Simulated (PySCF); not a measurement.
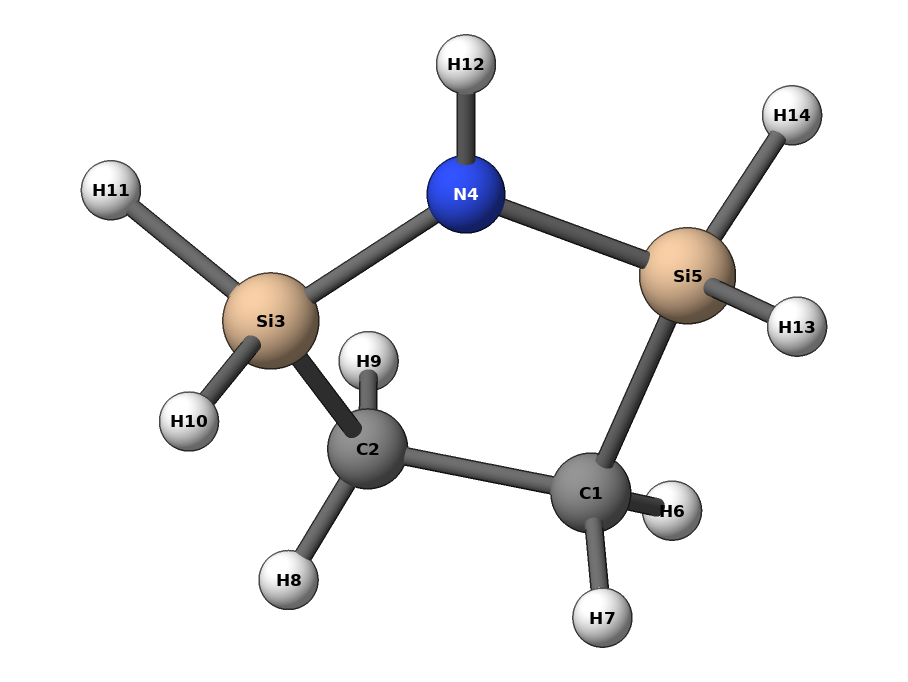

The questions are on isotropic NMR shieldings of the Si atoms. Geometry: a distorted geometry made from a computed GFN2-xTB structure, not a minimum. Level of theory: GIAO PBE0/pcSseg-1 NMR shielding, non-relativistic, gas phase (PySCF 2.14.0).

Give the isotropic NMR shieldings of the Si atoms atom by atom.

```tsv
atom	σ (ppm)
Si3	380.5
Si5	364.1
```

Timing: the PBE0/pcSseg-1 NMR shielding run behind this (14 atoms in its input) took 12 s of wall time on one thread (processor not recorded).
